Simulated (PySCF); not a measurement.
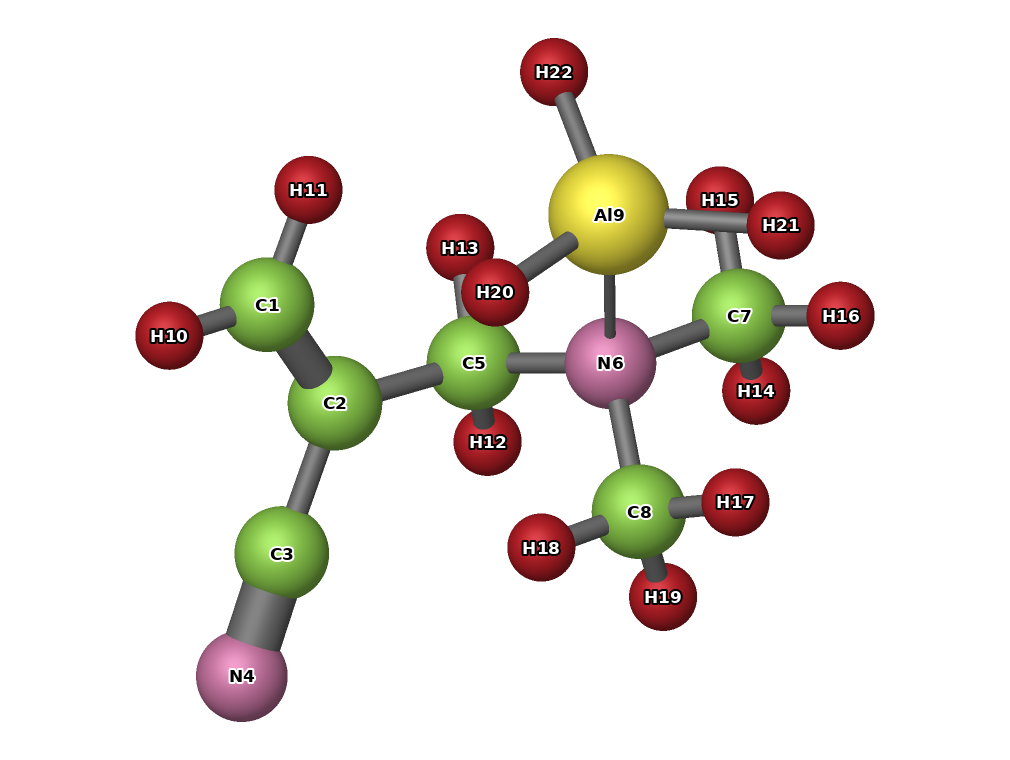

The thickness of each stick grows with its Mayer bond order. The geometry was computed by an optimisation with GFN2-xTB. No frequency run is at hand to confirm it as a minimum. Level of theory: PBE0/pcSseg-1 (PySCF 2.14.0).

Which bond between heavy atoms has the lowest Mayer bond order?

Answer. N6–Al9, 0.33, at 2.073 Å.

List the Mayer bond orders of C1–C2, C2–C3, C2–C5, C3–N4, C5–N6, N6–C7, N6–C8, N6–Al9 (bonds between heavy atoms, one of each equivalent set).

| bond | Mayer order | length (Å) |
| --- | --- | --- |
| C1–C2 | 1.90 | 1.332 |
| C2–C3 | 1.02 | 1.415 |
| C2–C5 | 1.02 | 1.507 |
| C3–N4 | 3.01 | 1.147 |
| C5–N6 | 0.90 | 1.464 |
| N6–C7 | 0.91 | 1.456 |
| N6–C8 | 0.90 | 1.454 |
| N6–Al9 | 0.33 | 2.073 |

The geometry is semi-empirical. Around Al such bond lengths and angles can be off by a tenth of an ångström or more and by several degrees, and values that hang on the shape move with them.

Cost: the PBE0/pcSseg-1 NMR shielding run behind this (22 atoms in its input) took 98 s on one thread of Arm Neoverse N1, with a peak memory of 1 GiB. The host was shared with other jobs, which can slow a run.
